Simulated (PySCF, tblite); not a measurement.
**C4H7GaO2: geometry, infrared bands and NMR shifts**

Aim: predict the infrared bands and NMR shifts of C4H7GaO2 (`C=C[C@H]1C[O][GaH][O]1`).

The runs use tblite 0.8.0 and PySCF 2.14.0, with density-fitted response routines of our own; the level of theory stands in each step. All values are computed, except where a source is named. Atoms count from 0, in the outputs and in this text.

## Step 1: The molecule as given

14 atoms, charge 0, multiplicity 1; geometry from: force field or distance geometry start.

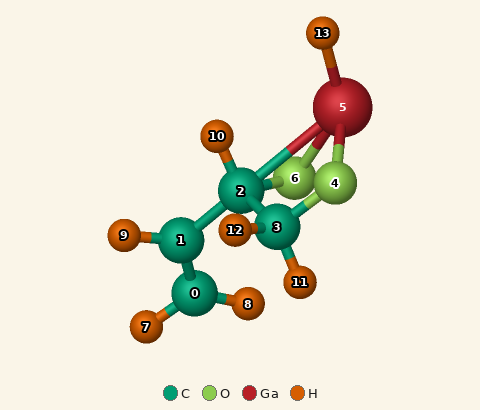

As it starts; carbon teal, oxygen green, gallium red, hydrogen orange, atoms numbered; sticks join atoms by distance.

## Step 2: Geometry optimisation with GFN2-xTB

What the job is given:

```
{"job": {"kind": "relax", "xc": "GFN2-xTB", "basis": "xTB"}, "charge": 0, "multiplicity": 1}
C     -2.267900     0.241300     0.204900
C     -1.157100     0.864400     0.589600
C      0.152900     0.660900    -0.109500
C      0.851800    -0.510700     0.492700
O      2.019400    -0.745500    -0.203300
Ga     1.859900     0.472600    -1.738200
O     -0.043100     0.418100    -1.455700
H     -3.168000     0.457900     0.798400
H     -2.322700    -0.424600    -0.632400
H     -1.218800     1.513600     1.469700
H      0.758100     1.578400    -0.022500
H      0.262800    -1.442900     0.467400
H      1.112500    -0.247900     1.540800
H      3.159500     1.444100    -1.423800
```

The run is started by

```bash
$ OMP_NUM_THREADS=1 python probes_run.py task.json out
```

The driver reads the jobs from task.json and runs them one after another.

Log:

```text
step      E/eV     max force
  0    -582.77189    1.858
  1    -582.97261    1.264
  2    -583.12200    0.985
  3    -583.21220    0.923
  4    -583.29594    0.969
  5    -583.38500    0.825
  6    -583.42231    0.543
  7    -583.46314    0.655
  8    -583.49603    0.628
  9    -583.53051    0.529
 10    -583.56074    0.532
 11    -583.59112    0.475
 12    -583.61881    0.505
 13    -583.64728    0.601
 14    -583.68219    0.598
 15    -583.72097    0.474
 16    -583.75493    0.349
 17    -583.77910    0.407
 18    -583.79988    0.427
 19    -583.82503    0.392
 20    -583.85257    0.413
 21    -583.87737    0.492
 22    -583.89271    0.556
 23    -583.91809    0.503
 24    -583.94558    0.465
 25    -583.98358    0.401
 26    -583.99828    0.332
 27    -584.01218    0.270
 28    -584.02207    0.261
 29    -584.03059    0.192
 30    -584.03556    0.235
 31    -584.03926    0.151
 32    -584.04322    0.178
 33    -584.04844    0.164
 34    -584.05183    0.124
 35    -584.05489    0.139
 36    -584.05750    0.132
 37    -584.06064    0.123
 38    -584.06416    0.115
 39    -584.06762    0.134
 40    -584.07072    0.194
 41    -584.07384    0.197
 42    -584.07713    0.148
 43    -584.08011    0.144
 44    -584.08238    0.110
 45    -584.08412    0.108
 46    -584.08571    0.105
 47    -584.08721    0.082
 48    -584.08851    0.078
 49    -584.08968    0.096
 50    -584.09083    0.100
 51    -584.09203    0.089
 52    -584.09323    0.088
 53    -584.09429    0.079
 54    -584.09518    0.083
 55    -584.09614    0.083
 56    -584.09744    0.084
 57    -584.09884    0.103
 58    -584.09998    0.090
 59    -584.10080    0.093
 60    -584.10147    0.080
 61    -584.10227    0.084
 62    -584.10332    0.103
 63    -584.10458    0.097
 64    -584.10586    0.101
 65    -584.10713    0.096
 66    -584.10846    0.122
 67    -584.11015    0.138
 68    -584.11186    0.214
 69    -584.11448    0.126
 70    -584.11712    0.208
 71    -584.11995    0.196
 72    -584.12176    0.290
 73    -584.12712    0.184
 74    -584.13662    0.210
 75    -584.14161    0.407
 76    -584.13349    0.581
 77    -584.15502    0.296
 78    -584.15639    0.492
 79    -584.16629    0.340
 80    -584.17521    0.216
 81    -584.18782    0.286
 82    -584.19478    0.416
 83    -584.20204    0.342
 84    -584.20691    0.309
 85    -584.21404    0.197
 86    -584.22087    0.302
 87    -584.22545    0.230
 88    -584.22990    0.209
 89    -584.23381    0.217
 90    -584.23685    0.150
 91    -584.23830    0.120
 92    -584.23950    0.171
 93    -584.24053    0.123
 94    -584.24168    0.077
 95    -584.24264    0.085
 96    -584.24320    0.061
 97    -584.24373    0.073
 98    -584.24422    0.058
 99    -584.24462    0.041
100    -584.24492    0.046
101    -584.24520    0.049
102    -584.24550    0.052
103    -584.24580    0.047
104    -584.24609    0.041
105    -584.24642    0.058
106    -584.24683    0.067
107    -584.24727    0.062
108    -584.24766    0.047
109    -584.24801    0.054
110    -584.24839    0.063
111    -584.24878    0.058
112    -584.24906    0.053
113    -584.24922    0.042
114    -584.24931    0.023
115    -584.24938    0.020
116    -584.24942    0.011
117    -584.24943    0.009
```

Step by step: (not every step is listed)

```tsv
step	energy from step 0 (eV)	largest force (eV/Å)
0	0.0000	1.8584
1	-0.2007	1.2639
2	-0.3501	0.9848
3	-0.4403	0.9227
4	-0.5240	0.9690
5	-0.6131	0.8247
6	-0.6504	0.5427
7	-0.6912	0.6550
8	-0.7241	0.6277
18	-1.0280	0.4271
28	-1.2502	0.2607
38	-1.2923	0.1149
48	-1.3166	0.0783
58	-1.3281	0.0904
68	-1.3400	0.2139
78	-1.3845	0.4923
88	-1.4580	0.2085
98	-1.4723	0.0583
108	-1.4758	0.0467
112	-1.4772	0.0527
113	-1.4773	0.0415
114	-1.4774	0.0230
115	-1.4775	0.0205
116	-1.4775	0.0110
117	-1.4775	0.0090
```

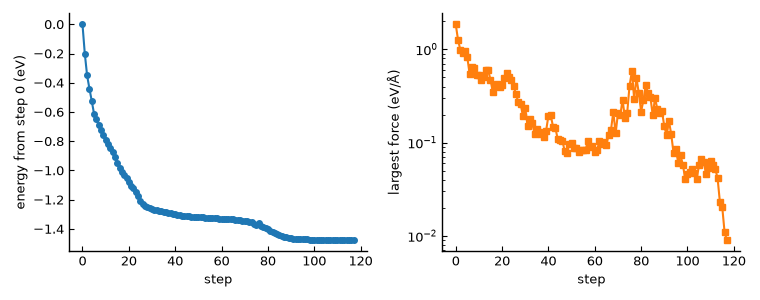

Energy and largest force along the relaxation.

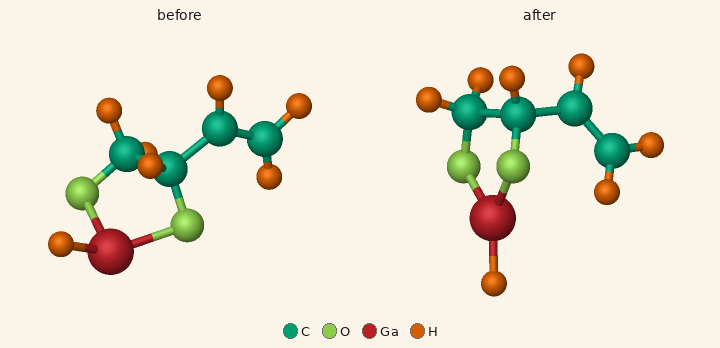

Before and after, at one scale.

Distances of close pairs at the start and the end, largest changes first:

```tsv
bond	before (Å)	after (Å)	change (Å)
O4–Ga5	1.966	1.793	-0.173
C2–Ga5	2.367	2.530	+0.163
Ga5–H13	1.653	1.518	-0.134
Ga5–O6	1.925	1.799	-0.126
C2–C3	1.491	1.570	+0.079
C3–O4	1.379	1.405	+0.025
C0–H7	1.100	1.077	-0.023
C2–O6	1.382	1.403	+0.021
```

The end geometry stands in the next job.

## Step 3: Infrared spectrum with GFN2-xTB

What the job is given:

```
{"job": {"kind": "ir", "xc": "GFN2-xTB", "basis": "xTB"}, "charge": 0, "multiplicity": 1}
C     -1.874407     0.410043    -0.570869
C     -1.175507     0.533777     0.544827
C      0.247694     1.003773     0.612111
C      1.124097    -0.251450     0.960911
O      1.367132    -0.995306    -0.205881
Ga     1.143376     0.127474    -1.585637
O      0.705370     1.560894    -0.591585
H     -2.876290     0.014699    -0.578019
H     -1.495583     0.776418    -1.519921
H     -1.583480     0.227074     1.498567
H      0.365158     1.749147     1.407230
H      0.603467    -0.882212     1.686791
H      2.072786     0.090393     1.390433
H      1.375509    -0.085172    -3.071125
```

Log:

```text
mode    cm-1     km/mol
  1      79.8      8.09
  2     114.7      0.38
  3     181.9     12.69
  4     301.9     25.28
  5     308.9     19.53
  6     330.4     30.29
  7     350.4     29.18
  8     374.0     52.80
  9     434.4     50.00
 10     531.8      5.42
 11     566.3     48.16
 12     598.7      9.10
 13     760.0     36.99
 14     839.6      5.19
 15     886.3     36.41
 16     925.5      5.75
 17     973.4     34.81
 18     994.9     24.26
 19    1013.1      3.44
 20    1027.6     41.95
 21    1112.6      9.92
 22    1196.3      1.73
 23    1202.8      7.16
 24    1262.9      2.29
 25    1290.5     19.78
 26    1299.6      3.44
 27    1384.8      1.06
 28    1467.6      2.37
 29    1689.0      9.10
 30    1806.8    407.09
 31    2892.8     27.57
 32    2902.1     87.67
 33    2936.5     52.03
 34    2993.8     48.41
 35    3060.4     28.75
 36    3113.6     26.16
```

The strongest bands and the atoms that carry them (share of the mass-weighted mode):

```tsv
cm⁻¹	km/mol	atoms
374	52.8	H13 84 %
434	50.0	O6 27 %, O4 25 %, Ga5 21 %, C3 10 %
566	48.2	O4 20 %, C1 20 %, O6 12 %, H7 10 %
1028	42.0	C3 45 %, O4 30 %
1807	407.1	H13 98 %
2902	87.7	H10 71 %, H12 21 %
2936	52.0	H11 91 %
2994	48.4	H8 92 %
```

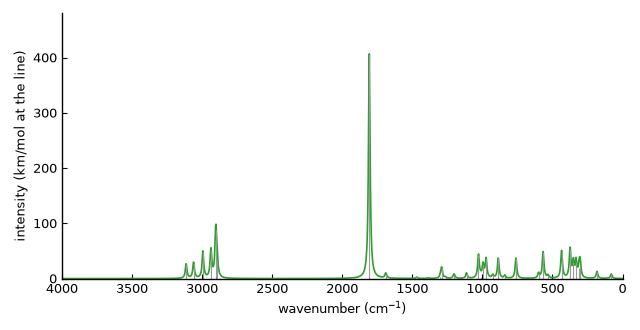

The infrared spectrum from these modes, unscaled. Lines are broadened to a width of 14 cm⁻¹ (Lorentzian).

## Step 4: NMR shieldings: PBE0/pcSseg-1

Same as in step 3 but for these lines:

```diff
@@ -1,2 +1,2 @@
-{"job": {"kind": "ir", "xc": "GFN2-xTB", "basis": "xTB"}, "charge": 0, "multiplicity": 1}
+{"job": {"kind": "nmr", "xc": "PBE0", "basis": "pcSseg-1"}, "charge": 0, "multiplicity": 1}
 C     -1.874407     0.410043    -0.570869
```

Level: GIAO PBE0/pcSseg-1 NMR shielding, non-relativistic, gas phase.

Log:

```text
coarse grid: 55800 points
cycle   1  E = -2230.8467333948  dE =  5.286e-01  |g| = 1.388e+00  |ddm| = 3.556e+00
cycle   2  E = -2230.2286093037  dE =  6.181e-01  |g| = 2.283e+00  |ddm| = 2.547e+00
cycle   3  E = -2231.0887569585  dE = -8.601e-01  |g| = 2.849e-01  |ddm| = 1.947e+00
cycle   4  E = -2231.1024838977  dE = -1.373e-02  |g| = 1.048e-01  |ddm| = 2.479e-01
cycle   5  E = -2231.1038209792  dE = -1.337e-03  |g| = 2.634e-02  |ddm| = 7.895e-02
cycle   6  E = -2231.1039214004  dE = -1.004e-04  |g| = 1.242e-02  |ddm| = 2.666e-02
cycle   7  E = -2231.1039492680  dE = -2.787e-05  |g| = 1.914e-03  |ddm| = 1.081e-02
cycle   8  E = -2231.1039498555  dE = -5.875e-07  |g| = 7.217e-04  |ddm| = 1.940e-03
final grid: 118144 points
cycle   9  E = -2231.1039328101  dE =  3.530e-08  |g| = 9.775e-04  |ddm| = 2.279e-03
cycle  10  E = -2231.1039325010  dE =  3.091e-07  |g| = 1.514e-03  |ddm| = 1.900e-03
cycle  11  E = -2231.1039330305  dE = -5.295e-07  |g| = 1.908e-04  |ddm| = 1.184e-03
cycle  12  E = -2231.1039330385  dE = -7.985e-09  |g| = 1.681e-05  |ddm| = 1.544e-04
cycle  13  E = -2231.1039330386  dE = -4.411e-11  |g| = 9.211e-06  |ddm| = 1.785e-05
converged SCF energy = -2231.1039330386

GIAO shielding tensors (ppm)
atom      isotropic    diamagn.    paramagn.     s11        s22        s33       span
  0 C       72.133     254.725    -182.593    -41.324     79.147    178.574    219.898
  1 C       30.300     258.372    -228.071    -88.299     32.319    146.881    235.180
  2 C      107.930     246.951    -139.022     83.064    104.330    136.394     53.330
  3 C      114.777     245.536    -130.759     93.079    108.495    142.757     49.678
  4 O      268.854     399.583    -130.729     89.839    342.929    373.794    283.956
  5 Ga    1426.527    2641.185   -1214.659   1229.663   1331.031   1718.887    489.224
  6 O      250.183     402.709    -152.526     86.291    328.039    336.220    249.929
  7 H       26.227      29.368      -3.141     23.829     25.042     29.810      5.981
  8 H       26.297      31.352      -5.055     22.356     24.201     32.334      9.978
  9 H       25.165      32.025      -6.861     22.794     25.034     27.666      4.872
 10 H       26.799      30.914      -4.115     22.638     25.103     32.654     10.016
 11 H       27.882      30.647      -2.765     23.768     26.229     33.649      9.881
 12 H       27.550      29.855      -2.305     22.296     25.555     34.800     12.504
 13 H       26.116      27.571      -1.454     18.978     20.081     39.291     20.313
```

Wall time 62 s (1 thread of Arm Neoverse N1, shared host); peak memory 0.77 GiB.

The references, computed at this level on geometries of the same kind, shield at (ppm): ¹H TMS 31.72, ¹³C TMS 186.9, ¹⁷O H2O 336.1. Their shielding less the atom's gives the shift. The references are single molecules in the gas phase, so shifts against H2O, NH3, PH3, H3PO4 or CFCl3 are not on the usual liquid scales and can be off by tens of ppm.

```tsv
atoms	environment	σ (ppm)	δ (ppm)
C1	alkene CH	30.3	156.6
C0	terminal =CH2 carbon	72.1	114.8
C2	allylic sp3 CH bonded to O	107.9	79.0
C3	sp3 CH2 bonded to O	114.8	72.1
H9	hydrogen on an alkene CH	25.16	6.55
H13	hydrogen on a Ga bonded to 2 O, in a 5-membered ring	26.12	5.60
H7	hydrogen on a terminal =CH2 carbon	26.23	5.49
H8	hydrogen on a terminal =CH2 carbon	26.30	5.42
H10	hydrogen on an allylic sp3 CH bonded to O	26.80	4.92
H12	hydrogen on an sp3 CH2 bonded to O	27.55	4.17
H11	hydrogen on an sp3 CH2 bonded to O	27.88	3.84
O6	oxygen bonded to C, Ga, in a 5-membered ring	250.2	85.9
O4	oxygen bonded to C, Ga, in a 5-membered ring	268.9	67.2
Ga5	Ga bonded to 2 O, H, in a 5-membered ring	1427	–
```

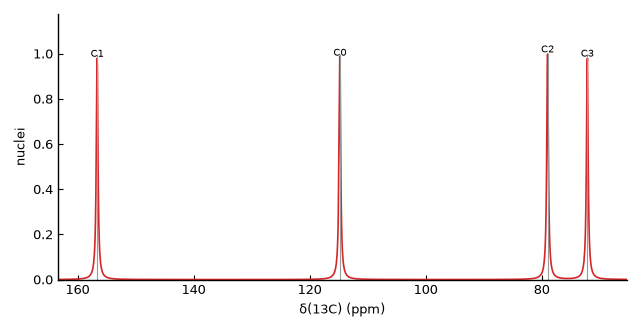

¹³C lines at the computed shifts, without couplings. Lines are broadened to a width of 0.34 ppm (Lorentzian).

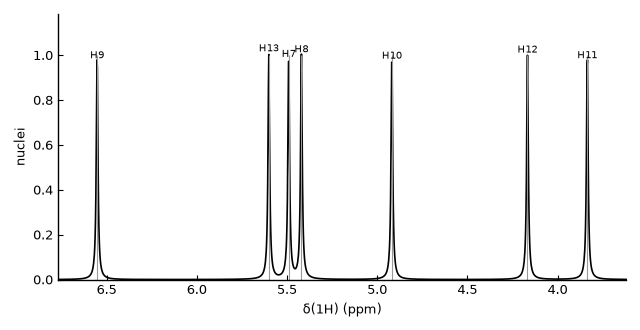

¹H lines at the computed shifts, without couplings. Lines are broadened to a width of 0.01 ppm (Lorentzian).

The run also stored atomic charges by several schemes (e):

```tsv
atoms	Mulliken	IAO	Hirshfeld	ESP fit
C0	-0.18	-0.32	-0.11	-0.43
C1	-0.18	-0.14	-0.04	-0.12
C2	0.05	0.06	0.02	0.25
C3	0.13	-0.06	-0.02	0.05
O4	-0.69	-0.60	-0.30	-0.57
Ga5	0.86	0.93	0.56	0.94
O6	-0.67	-0.61	-0.28	-0.57
```

Hirshfeld charges:

C0 -0.11; C1 -0.04; C2 0.02; C3 -0.02; O4 -0.30; Ga5 0.56; O6 -0.28; H7 0.05; H8 0.03; H9 0.05; H10 0.05; H11 0.04; H12 0.03; H13 -0.08

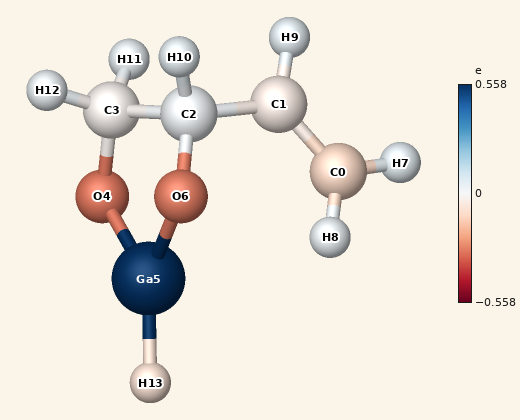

Hirshfeld charges, as colours on the atoms.

Mayer bond orders: C0–C1 1.95, C1–C2 0.99, C2–C3 0.97, C3–O4 0.94, O4–Ga5 0.87, Ga5–O6 0.83, O6–C2 0.94.

Ring of atoms C2, C3, O4, Ga5, O6: NICS(0) -8.3, NICS(1) -4.5, NICS(1)zz -6.7 ppm (means of both faces; NICS(1) differs between them: -5.8 and -3.2).

Orbitals, density, ELF and potential are computed afterwards from the orbital file.

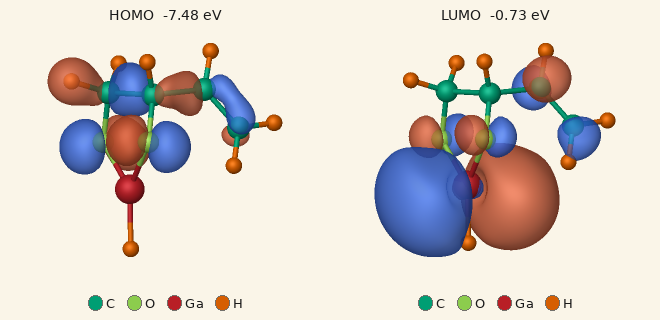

Frontier orbitals at PBE0/pcSseg-1; each surface holds 70 % of the orbital's density, blue and red mark the sign.

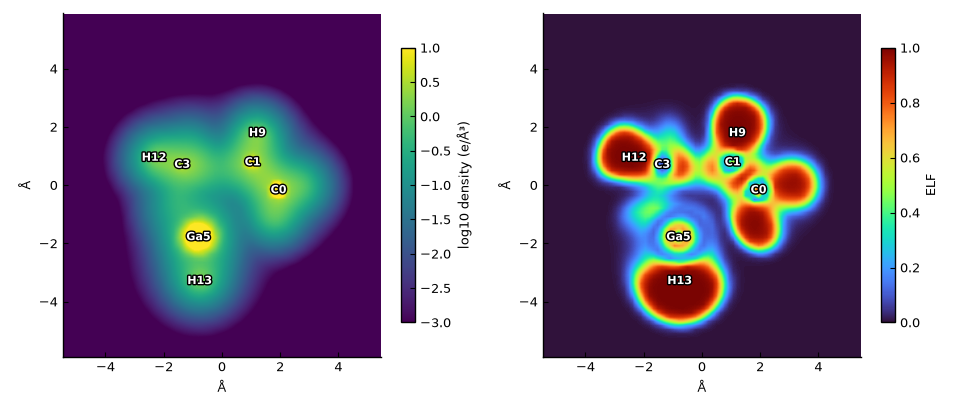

Density (left) and ELF (right) in a plane through or near 7 of the atoms.

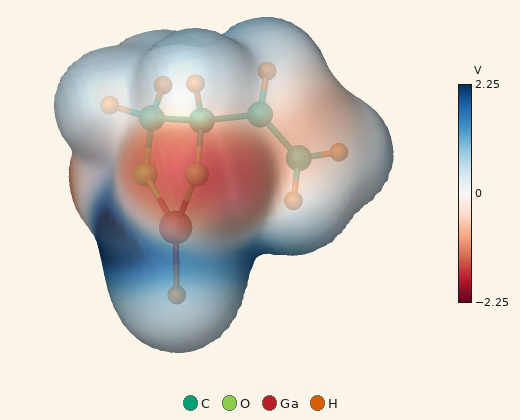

Electrostatic potential on the surface of density 0.002 e/bohr³; red is low, blue high. It runs from -1.65 V near O4 to 2.25 V near Ga5.

## Step 5: Results

| quantity | value |
| --- | --- |
| strongest single infrared mode (GFN2-xTB) | 1807 cm⁻¹, 407 km/mol |
| zero-point energy (GFN2-xTB) | 61.8 kcal/mol |
| ¹³C shifts against TMS (PBE0/pcSseg-1) | 156.6, 114.8, 79.0, 72.1 ppm |
| ¹H shifts against TMS (PBE0/pcSseg-1) | 6.55, 5.60, 5.49, 5.42, 4.92, 4.17, 3.84 ppm |
| ¹⁷O shifts against H2O (PBE0/pcSseg-1) | 85.9, 67.2 ppm |
| shieldings of Ga (PBE0/pcSseg-1) | Ga5 1426.5 ppm |
| surface potential, least and greatest | -1.65 V and 2.25 V |

In words: The optimisation took 117 steps and gained 1.478 eV; among the close pairs (by a distance rule), O4–Ga5 changed most, from 1.966 to 1.793 Å. All 36 modes are real, so the xTB geometry is a minimum. The strongest single mode, at 1807 cm⁻¹, moves mainly H13. Unscaled tight-binding wavenumbers are off by several per cent, some by more. Its intensities can rank the bands wrongly. The most deshielded carbon is C1 (alkene CH), at 156.6 ppm: an sp2 carbon of a C=C bond. H9 (hydrogen on an alkene CH) lies farthest downfield among hydrogen, at 6.55 ppm; olefinic region. At PBE0/pcSseg-1: Shielding is most anisotropic at Ga5 (span 489 ppm, paramagnetic term -1215 ppm). By nearest atom (PBE0/pcSseg-1), the HOMO sits on O4 33 %; O6 24 % and the LUMO on Ga5 41 %; H13 21 %. Spin-orbit coupling is left out, which matters for shieldings and couplings at and beside the heavy atoms.
